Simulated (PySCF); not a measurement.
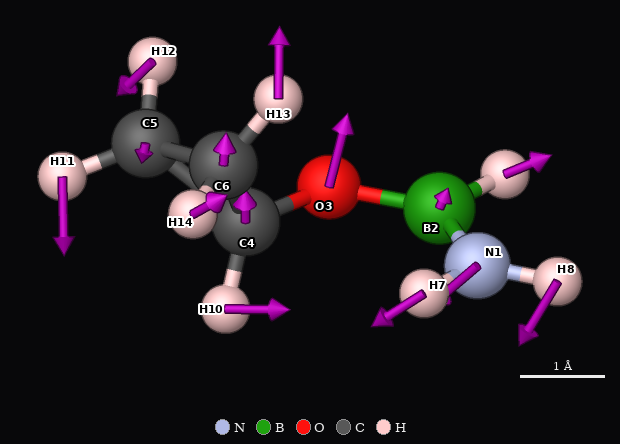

A relaxation of C$_{3}$H$_{8}$BNO. The starting structure is drawn; purple arrows show the displacements, magnified 10 times. The two geometries are superimposed by the best rigid fit.

The picture is a ball-and-stick view, seen from a free direction.

The start comes from GFN2-xTB. Its atoms were then displaced at random by about 0.01 Å.

Computed with PBE0-D3(BJ)/def2-SVP geometry optimisation, gas phase (PySCF 2.14.0, density-fitted response routines). 

What did the optimiser do to the structure, and how much energy did it gain?

Answer. The largest moves after the best rigid fit, 0.096 Å, are those of H atoms. Largest moves by element: H 0.096 Å, O 0.095 Å, N 0.088 Å, C 0.048 Å, B 0.029 Å. Near-neighbour distances that change, for instance: C–C 1.528 → 1.488 Å, C–O 1.350 → 1.386 Å, C–H 1.063 → 1.093 Å, B–N 1.427 → 1.402 Å. Bond angles that change, for instance: C–C–H 115.3° → 117.7°, B–N–H 121.2° → 123.5°. After 5 geometry steps the energy has fallen by 13.5 kJ/mol. Cost: 38 s on 1 thread of Arm Neoverse V1, with other jobs on the host.
